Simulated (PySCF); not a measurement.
**Geometry relaxation of C$_{2}$H$_{14}$BNO$_{2}$Si$_{2}$**

C$_{2}$H$_{14}$BNO$_{2}$Si$_{2}$, computed with PBE0-D3(BJ)/ma-def2-SVP geometry optimisation, gas phase (PySCF 2.14.0).

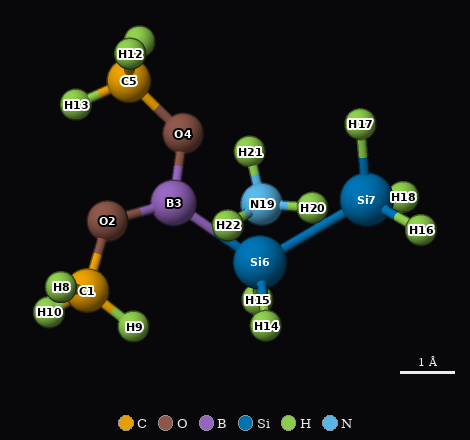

**Figure 1.** The input geometry (ball-and-stick view, seen at a tilt; atoms are numbered from 1 in the order of the input). Bond lengths as drawn: B–O 1.36 Å, B–Si 1.96 Å, C–H 1.09 Å, C–O 1.40 to 1.41 Å, H–N 1.01 Å, H–Si 1.47 to 1.49 Å and Si–Si 2.30 Å.

### Key numbers

| quantity | value |
| --- | --- |
| outcome | converged |
| total energy | −892.751362 hartree |
| dipole moment | 3.43 D |
| point group | C1 |
| hardware | 1 CPU thread, shared host |
| wall time | 8.5 min |
| peak memory | 1.3 GiB |

### The input
```
{"job": {"xc": "PBE0", "basis": "ma-def2-SVP", "d3": "d3bj", "grid": 1, "kind": "geom"}, "charge": 0, "multiplicity": 1}
C     -2.805325    -0.003567     0.585180
O     -1.718188     0.860677     0.411235
B     -0.476881     0.476486     0.009668
O      0.449121     1.455404    -0.150077
C      0.188800     2.826057     0.059006
Si     0.216646    -1.318332    -0.388257
Si     2.496893    -1.547268    -0.151676
H     -3.265150     0.208336     1.554009
H     -2.498292    -1.051714     0.547468
H     -3.541930     0.180142    -0.202335
H      0.848581     3.395939    -0.597405
H      0.399365     3.090177     1.099188
H     -0.853307     3.064516    -0.160116
H     -0.463998    -2.441951     0.291397
H     -0.088811    -1.678494    -1.802978
H      2.898506    -2.707192     0.657487
H      3.168143    -0.406934     0.485921
H      3.209447    -1.735728    -1.421137
N      0.589859    -0.821755     2.474323
H      1.282025    -1.471203     2.824497
H      0.982396     0.109424     2.517094
H     -0.218234    -0.856979     3.082529
```

The first line tells a small driver script what to run in PySCF; the rest is the geometry in Å.

Launch command:
```bash
OMP_NUM_THREADS=1 python <driver script> task.json out
```

### What the program printed
```
step   0  E = -892.74351631  max force = 0.018662
step   1  E = -892.74965806  max force = 0.001625
step   2  E = -892.74984539  max force = 0.000447
step   3  E = -892.74992869  max force = 0.000442
step   4  E = -892.75004176  max force = 0.000616
step   5  E = -892.75018046  max force = 0.000551
step   6  E = -892.75028756  max force = 0.000532
step   7  E = -892.75034409  max force = 0.000644
step   8  E = -892.75038127  max force = 0.000553
step   9  E = -892.75053824  max force = 0.001308
step  10  E = -892.75066994  max force = 0.000656
step  11  E = -892.75109838  max force = 0.002035
step  12  E = -892.75105373  max force = 0.002808
step  13  E = -892.75128444  max force = 0.000954
step  14  E = -892.75134307  max force = 0.000967
step  15  E = -892.75136397  max force = 0.000484
step  16  E = -892.75135123  max force = 0.000385
step  17  E = -892.75135689  max force = 0.000531
step  18  E = -892.75136221  max force = 0.000149
optimisation converged
```

### Trajectory as extended XYZ (Å, eV, eV/Å), 5 of the 19 frames kept, from step=0 to step=18
```
22
Properties=species:S:1:pos:R:3:forces:R:3 step=0 energy=-24292.78844
C    -2.8053   -0.0036    0.5852    0.1694   0.1853  -0.0660
O    -1.7182    0.8607    0.4112    0.0782   0.0232   0.0101
B    -0.4769    0.4765    0.0097   -0.2147   0.8851   0.1937
O     0.4491    1.4554   -0.1501    0.2958   0.2249  -0.0361
C     0.1888    2.8261    0.0590   -0.0213  -0.4451  -0.0806
Si    0.2167   -1.3183   -0.3883   -0.2330  -0.9596  -0.2667
Si    2.4969   -1.5473   -0.1517    0.2231   0.0658  -0.0032
H    -3.2652    0.2083    1.5540   -0.1674  -0.0203   0.2169
H    -2.4983   -1.0517    0.5475    0.0367  -0.3238   0.0194
H    -3.5419    0.1801   -0.2023   -0.2309  -0.0020  -0.1530
H     0.8486    3.3959   -0.5974    0.1562   0.1769  -0.1229
H     0.3994    3.0902    1.0992    0.0567   0.1294   0.2615
H    -0.8533    3.0645   -0.1601   -0.2857   0.1460  -0.0499
H    -0.4640   -2.4419    0.2914   -0.1518  -0.2435   0.3268
H    -0.0888   -1.6785   -1.8030    0.0249   0.0925  -0.4643
H     2.8985   -2.7072    0.6575   -0.0596  -0.5153   0.3857
H     3.1681   -0.4069    0.4859    0.0910   0.5398   0.3004
H     3.2094   -1.7357   -1.4211    0.1360  -0.0507  -0.6095
N     0.5899   -0.8218    2.4743   -0.0294   0.0237  -0.2424
H     1.2820   -1.4712    2.8245    0.1666  -0.1730   0.1433
H     0.9824    0.1094    2.5171    0.1376   0.2594   0.0983
H    -0.2182   -0.8570    3.0825   -0.1785  -0.0188   0.1386
22
Properties=species:S:1:pos:R:3:forces:R:3 step=4 energy=-24292.96601
C    -2.7481   -0.0880    0.6545    0.0194   0.0126   0.0037
O    -1.6748    0.7980    0.4781   -0.0076  -0.0070  -0.0104
B    -0.4724    0.4635   -0.0720   -0.0168   0.0165  -0.0096
O     0.4292    1.4651   -0.2585    0.0199   0.0109   0.0145
C     0.1481    2.8003    0.0934   -0.0013  -0.0317   0.0010
Si    0.1410   -1.3900   -0.6377    0.0157  -0.0126   0.0031
Si    2.4292   -1.6388   -0.1803   -0.0136   0.0007  -0.0093
H    -3.2056    0.0970    1.6379   -0.0084   0.0032   0.0098
H    -2.4277   -1.1404    0.6034    0.0003  -0.0142  -0.0007
H    -3.5128    0.0863   -0.1192   -0.0069  -0.0024  -0.0030
H     0.8837    3.4448   -0.4067    0.0088   0.0096  -0.0060
H     0.2347    2.9459    1.1827   -0.0033   0.0023   0.0110
H    -0.8672    3.0958   -0.2109   -0.0093   0.0120  -0.0099
H    -0.5990   -2.4921    0.0590   -0.0038  -0.0231  -0.0113
H    -0.0908   -1.6198   -2.1076    0.0018   0.0109  -0.0075
H     2.6543   -2.7927    0.7492   -0.0024  -0.0151   0.0191
H     2.9893   -0.4188    0.4779    0.0122   0.0226   0.0102
H     3.2485   -1.8993   -1.4064   -0.0100  -0.0053  -0.0249
N     0.6151   -0.7604    2.4009    0.0115   0.0133   0.0116
H     1.1456   -1.4956    2.8641    0.0007  -0.0165  -0.0013
H     1.1552    0.0989    2.4796    0.0072   0.0091   0.0060
H    -0.2479   -0.6301    2.9238   -0.0141   0.0040   0.0038
22
Properties=species:S:1:pos:R:3:forces:R:3 step=9 energy=-24292.97952
C    -2.6653   -0.2497    0.7431    0.0050   0.0164  -0.0201
O    -1.6553    0.7210    0.6633   -0.0318   0.0003  -0.0092
B    -0.4624    0.5267    0.0296    0.0543  -0.0264   0.0672
O     0.4314    1.5530    0.0452   -0.0171   0.0221  -0.0670
C     0.1351    2.7857    0.6568    0.0040   0.0115  -0.0062
Si    0.1326   -1.0981   -1.0410   -0.0373   0.0051   0.0166
Si    2.3477   -1.6387   -0.5010    0.0067   0.0057   0.0078
H    -3.3022   -0.0163    1.6091   -0.0039  -0.0004  -0.0073
H    -2.2522   -1.2633    0.8676    0.0069  -0.0003   0.0151
H    -3.2969   -0.2392   -0.1612    0.0109  -0.0005  -0.0003
H     1.0589    3.3811    0.6852   -0.0037  -0.0050   0.0026
H    -0.2442    2.6549    1.6832    0.0069  -0.0123  -0.0056
H    -0.6244    3.3393    0.0805    0.0004  -0.0014   0.0239
H    -0.7088   -2.3226   -0.8154    0.0107   0.0135   0.0050
H     0.0700   -0.8225   -2.5175   -0.0051  -0.0005  -0.0029
H     2.4039   -2.6299    0.6241   -0.0063   0.0131  -0.0167
H     3.1037   -0.4203   -0.0658   -0.0053  -0.0227  -0.0101
H     3.0748   -2.2447   -1.6626    0.0121  -0.0006   0.0167
N     0.5532   -0.8056    2.2704   -0.0298  -0.0100  -0.0166
H     0.5596   -1.7667    2.6056    0.0127   0.0096   0.0121
H     1.4889   -0.4263    2.4011   -0.0040  -0.0008  -0.0055
H    -0.0824   -0.2711    2.8592    0.0136  -0.0163   0.0008
22
Properties=species:S:1:pos:R:3:forces:R:3 step=14 energy=-24293.00142
C    -2.6433   -0.2086    0.8377   -0.0012   0.0344  -0.0089
O    -1.6288    0.7596    0.8101   -0.0208  -0.0225  -0.0426
B    -0.4580    0.5815    0.1306   -0.0101   0.0497   0.0408
O     0.4722    1.5740    0.2082    0.0024  -0.0227  -0.0132
C     0.2645    2.7081    1.0155   -0.0033  -0.0005   0.0115
Si   -0.0106   -0.9397   -1.1425    0.0213  -0.0273   0.0370
Si    2.2241   -1.5854   -0.8376   -0.0041   0.0011  -0.0168
H    -3.5157    0.2229    1.3485   -0.0093  -0.0044   0.0083
H    -2.3190   -1.1090    1.3861    0.0072  -0.0034   0.0042
H    -2.9495   -0.5138   -0.1771    0.0030   0.0036   0.0113
H     1.1610    3.3404    0.9492   -0.0005   0.0020  -0.0032
H     0.0981    2.4297    2.0696    0.0046  -0.0016  -0.0095
H    -0.6094    3.2878    0.6778   -0.0004  -0.0010   0.0022
H    -0.8647   -2.1568   -0.9342    0.0056  -0.0067  -0.0022
H    -0.1892   -0.5440   -2.5810    0.0000   0.0070  -0.0036
H     2.3460   -2.5503    0.3046   -0.0038   0.0005  -0.0008
H     3.0852   -0.4042   -0.5137   -0.0022  -0.0011  -0.0053
H     2.7971   -2.2613   -2.0447    0.0057   0.0015   0.0003
N     0.5773   -0.9173    2.1524    0.0054  -0.0046  -0.0004
H     0.7320   -1.9128    2.2987    0.0057   0.0041  -0.0019
H     1.4870   -0.4601    2.1793   -0.0038  -0.0090   0.0007
H     0.0356   -0.5672    2.9400   -0.0013   0.0010  -0.0082
22
Properties=species:S:1:pos:R:3:forces:R:3 step=18 energy=-24293.00194
C    -2.6657   -0.1709    0.8870   -0.0010  -0.0009   0.0016
O    -1.6367    0.7795    0.8283   -0.0037   0.0052   0.0035
B    -0.4736    0.5726    0.1449    0.0038  -0.0077   0.0008
O     0.4669    1.5566    0.1886    0.0017   0.0041   0.0008
C     0.2798    2.7121    0.9705   -0.0005   0.0002  -0.0050
Si   -0.0485   -0.9937   -1.0803   -0.0029  -0.0002   0.0029
Si    2.2171   -1.5669   -0.8810    0.0028   0.0016  -0.0016
H    -3.5252    0.2824    1.4013    0.0020   0.0000   0.0001
H    -2.3483   -1.0663    1.4479    0.0001  -0.0010  -0.0008
H    -2.9893   -0.4898   -0.1179   -0.0007  -0.0005  -0.0010
H     1.1348    3.3807    0.7974   -0.0002  -0.0005   0.0004
H     0.2301    2.4662    2.0446    0.0000  -0.0005   0.0005
H    -0.6499    3.2374    0.7006    0.0002   0.0004   0.0019
H    -0.8578   -2.2216   -0.7773    0.0017   0.0018   0.0006
H    -0.3159   -0.6650   -2.5231   -0.0026  -0.0011  -0.0013
H     2.4176   -2.5452    0.2391    0.0003   0.0040   0.0002
H     3.0513   -0.3627   -0.5726   -0.0008   0.0003  -0.0042
H     2.7626   -2.2022   -2.1223    0.0002  -0.0031   0.0017
N     0.6186   -0.9204    2.1481   -0.0031  -0.0004  -0.0019
H     0.8225   -1.9075    2.2905   -0.0013   0.0001   0.0004
H     1.5049   -0.4194    2.1700    0.0018  -0.0018  -0.0007
H     0.0648   -0.5987    2.9392    0.0022  -0.0001   0.0010
```

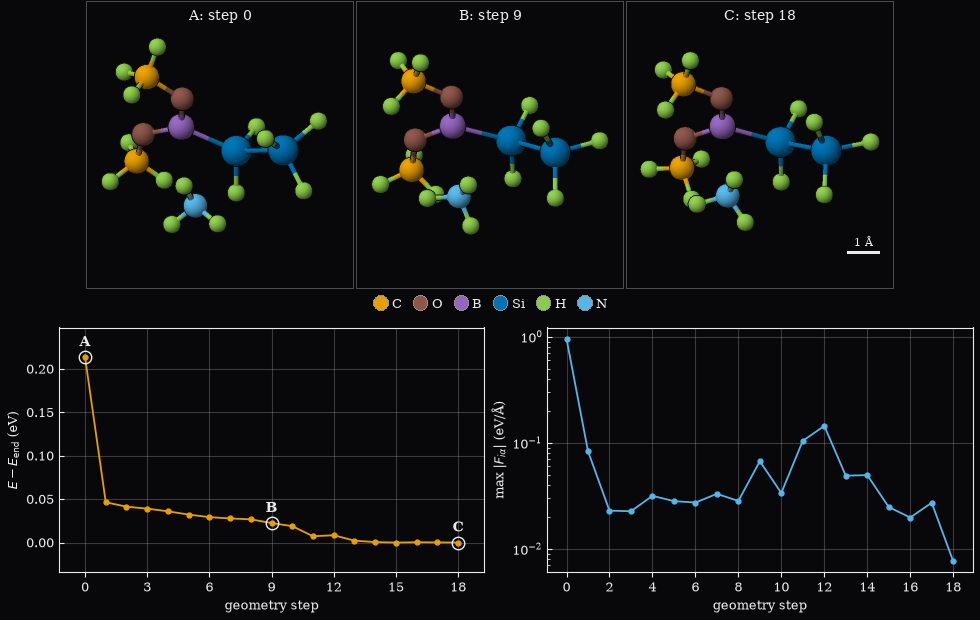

**Figure 2.** Frames of the relaxation (ball-and-stick view, seen at a tilt) above the curves, on which the letters mark them (steps are counted from 0).

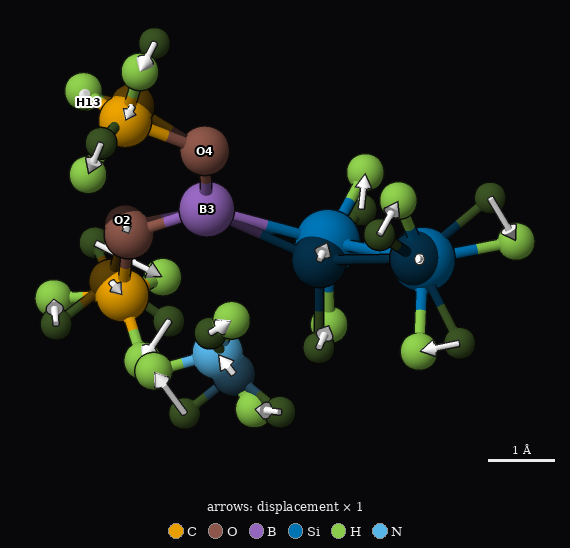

**Figure 3.** Start (faint) and end (solid) with the displacements as white arrows, at true length (ball-and-stick view, seen at a tilt). The two geometries are laid on each other by the best rigid fit. Over 18 geometry steps the energy falls by 0.213 eV. The largest force component goes from 0.96 to 0.0077 eV/Å. The atom that moves furthest after the best rigid fit is H10 (1.17 Å). Largest moves by element: H 1.17 Å, N 0.41 Å, Si 0.39 Å, C 0.29 Å, O 0.15 Å, B 0.05 Å. Among the contacts that change: B3–Si6 1.965 → 2.033 Å, Si6–Si7 2.304 → 2.345 Å, Si7–H16 1.470 → 1.501 Å, Si6–H14 1.479 → 1.502 Å. Among the angles that change: H14–Si6–H15 99.1° → 106.1°, B3–Si6–Si7 114.8° → 109.8°, Si6–Si7–H17 114.8° → 111.0°. (Atoms are counted from 1 in the order of the input.)

Hardware: one thread of Arm Neoverse V1. The machine was shared with other jobs.
